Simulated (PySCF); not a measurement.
**Two runs on C$_{2}$H$_{7}$OPSi**

System: C$_{2}$H$_{7}$OPSi.
Method of run 1: TDDFT PBE0/aug-cc-pVDZ, vertical, gas phase, core orbitals frozen in the response (PySCF 2.14.0).

The geometry comes from this level: PBE0-D3(BJ)/def2-SVP. Text and figures count atoms from 1; the logs count them from 0 in places.

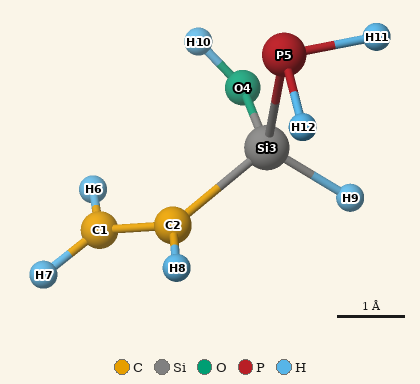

Figure 1. The structure (ball-and-stick view, seen at a tilt; atoms are numbered from 1 in the order of the input).

## Input file, run 1
```
{"job": {"kind": "uv", "xc": "PBE0", "basis": "aug-cc-pVDZ"}, "charge": 0, "multiplicity": 1}
C     -2.107203     0.037540     0.448331
C     -1.065463     0.578013    -0.194686
Si     0.690915     0.220862     0.325514
O      0.715432    -0.852488     1.604031
P      1.741371    -0.700832    -1.462483
H     -1.962574    -0.617062     1.315505
H     -3.144286     0.227364     0.150058
H     -1.259902     1.235305    -1.052997
H      1.372053     1.448662     0.822234
H      0.491541    -1.763987     1.392138
H      3.047406    -0.283012    -1.062742
H      1.516647     0.449804    -2.280483
```

The first line tells a small driver script what to run in PySCF; the rest is the geometry in Å.

Launched with:
```bash
OMP_NUM_THREADS=1 python <driver script> task.json out
```

Hardware: 1 CPU thread, shared host.

## Output (run 1)
```
coarse grid: 10848 points
cycle   1  E = -785.9937028641  dE =  3.321e-01  |g| = 6.957e-01  |ddm| = 8.288e+00
cycle   2  E = -785.8355542146  dE =  1.581e-01  |g| = 1.130e+00  |ddm| = 2.768e+00
cycle   3  E = -786.0901019854  dE = -2.545e-01  |g| = 1.005e-01  |ddm| = 1.592e+00
cycle   4  E = -786.0922622285  dE = -2.160e-03  |g| = 3.971e-02  |ddm| = 3.007e-01
cycle   5  E = -786.0926565629  dE = -3.943e-04  |g| = 1.365e-02  |ddm| = 1.117e-01
cycle   6  E = -786.0927026348  dE = -4.607e-05  |g| = 3.990e-03  |ddm| = 2.974e-02
cycle   7  E = -786.0927070996  dE = -4.465e-06  |g| = 7.131e-04  |ddm| = 8.133e-03
final grid: 95080 points
cycle   8  E = -786.1050169252  dE = -1.527e-05  |g| = 6.643e-03  |ddm| = 1.195e-01
cycle   9  E = -786.1050100100  dE =  6.915e-06  |g| = 8.611e-03  |ddm| = 3.772e-02
cycle  10  E = -786.1050288379  dE = -1.883e-05  |g| = 9.478e-04  |ddm| = 1.881e-02
cycle  11  E = -786.1050290255  dE = -1.875e-07  |g| = 1.146e-04  |ddm| = 1.791e-03
cycle  12  E = -786.1050290283  dE = -2.871e-09  |g| = 4.725e-05  |ddm| = 3.306e-04
cycle  13  E = -786.1050290288  dE = -4.970e-10  |g| = 2.334e-05  |ddm| = 1.193e-04
converged SCF energy = -786.1050290288

Static polarisability (au): isotropic 86.462, principal 74.138 76.908 108.338

Singlet excitations
state   eV       nm        f      main configurations
  1   5.5872    221.9   0.05755   H->L 0.93
  2   5.9127    209.7   0.01371   H->L+1 0.93
  3   6.2666    197.8   0.00145   H-2->L 0.84
  4   6.4572    192.0   0.01631   H->L+2 0.87
  5   6.5622    188.9   0.03064   H->L+3 0.46, H-1->L+1 0.24, H->L+5 0.17
  6   6.7455    183.8   0.01117   H-1->L+1 0.51, H->L+5 0.30
  7   6.8761    180.3   0.30683   H-2->L+1 0.40, H-1->L 0.27, H->L+3 0.12
  8   6.8855    180.1   0.16692   H-2->L+1 0.47, H-1->L 0.33
  9   6.8979    179.7   0.13481   H->L+5 0.36, H->L+3 0.22, H-1->L 0.17
 10   6.9866    177.5   0.07110   H->L+4 0.80

Triplet excitations (Tamm-Dancoff, eV): 4.1297 5.2683 5.4045 5.6910
```

The input of run 2 differs as follows (lines with − go, lines with + come):
```diff
-"basis": "aug-cc-pVDZ"
+"basis": "def2-TZVP"
```

What does this change do to the results?

The total energy of run 2 is 42.7 kcal/mol lower, which measures the change of settings and not a stability. The dipole moment goes from 1.07 to 1.12 D. The strongest computed line goes from 6.88 to 6.95 eV (the strongest in each run, whichever transition that is). The number of SCF iterations is the same. The basis functions go from 186 to 209.

## Output (run 2)
```
coarse grid: 10848 points
cycle   1  E = -786.0728305592  dE =  2.846e-01  |g| = 7.505e-01  |ddm| = 2.537e+00
cycle   2  E = -785.9103482276  dE =  1.625e-01  |g| = 1.191e+00  |ddm| = 1.438e+00
cycle   3  E = -786.1760162555  dE = -2.657e-01  |g| = 1.102e-01  |ddm| = 1.072e+00
cycle   4  E = -786.1782915580  dE = -2.275e-03  |g| = 4.781e-02  |ddm| = 1.113e-01
cycle   5  E = -786.1788176622  dE = -5.261e-04  |g| = 1.492e-02  |ddm| = 3.785e-02
cycle   6  E = -786.1788672066  dE = -4.954e-05  |g| = 5.391e-03  |ddm| = 1.205e-02
cycle   7  E = -786.1788744816  dE = -7.275e-06  |g| = 1.061e-03  |ddm| = 4.047e-03
final grid: 95080 points
cycle   8  E = -786.1730485333  dE = -3.169e-05  |g| = 7.610e-03  |ddm| = 2.926e-02
cycle   9  E = -786.1730411136  dE =  7.420e-06  |g| = 9.419e-03  |ddm| = 1.172e-02
cycle  10  E = -786.1730610211  dE = -1.991e-05  |g| = 1.192e-03  |ddm| = 6.764e-03
cycle  11  E = -786.1730612552  dE = -2.341e-07  |g| = 2.590e-04  |ddm| = 9.225e-04
cycle  12  E = -786.1730612710  dE = -1.590e-08  |g| = 5.132e-05  |ddm| = 2.328e-04
cycle  13  E = -786.1730612716  dE = -5.473e-10  |g| = 1.166e-05  |ddm| = 4.639e-05
converged SCF energy = -786.1730612716

Static polarisability (au): isotropic 80.342, principal 67.255 71.149 102.622

Singlet excitations
state   eV       nm        f      main configurations
  1   5.5889    221.8   0.04878   H->L 0.92
  2   6.2097    199.7   0.00623   H->L+1 0.82, H->L+2 0.09
  3   6.2956    196.9   0.00040   H-2->L 0.83
  4   6.8118    182.0   0.03440   H->L+2 0.66, H-1->L 0.09
  5   6.9478    178.5   0.32118   H-1->L 0.66, H-1->L+1 0.16
  6   7.0637    175.5   0.04460   H->L+3 0.65, H-1->L+1 0.22
  7   7.1238    174.0   0.12932   H-1->L+1 0.47, H->L+3 0.26, H-2->L+1 0.11
  8   7.2003    172.2   0.01377   H-2->L+1 0.82
  9   7.4718    165.9   0.04014   H-3->L 0.73
 10   7.6355    162.4   0.22672   H->L+4 0.77

Triplet excitations (Tamm-Dancoff, eV): 4.1165 5.2234 5.4323 5.6632
```

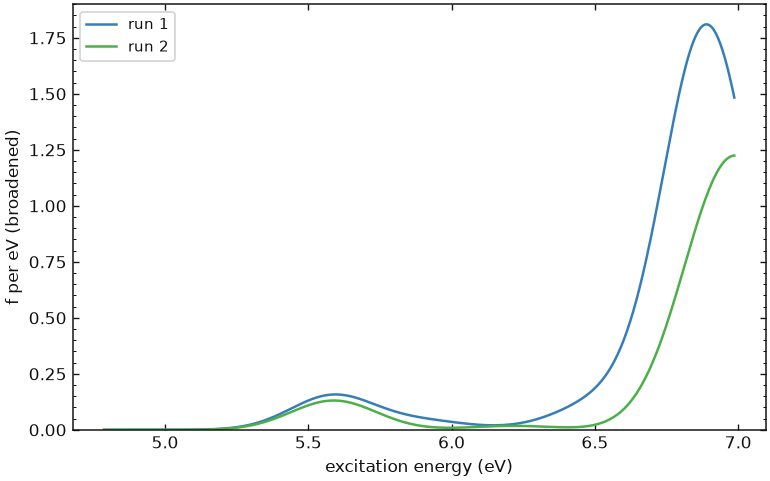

Figure 2. Absorption of the two runs from their computed states, each broadened by a Gaussian of 0.35 eV full width; the range ends where the shorter list of states ends.

## The two runs side by side

```tsv
quantity	run 1	run 2
outcome	converged	converged
total energy (hartree)	−786.105029	−786.173061
HOMO (eV)	−7.35	−7.34
LUMO (eV)	−0.76	−0.72
dipole moment (D)	1.07	1.12
lowest excitation (eV)	5.59	5.59
SCF iterations	13	13
strongest computed line (eV)	6.88	6.95
basis functions	186	209
wall time (shared host)	23 s	25 s
```

Hardware used for the timed runs behind this: one thread of Arm Neoverse V1. The machines were shared with other jobs.
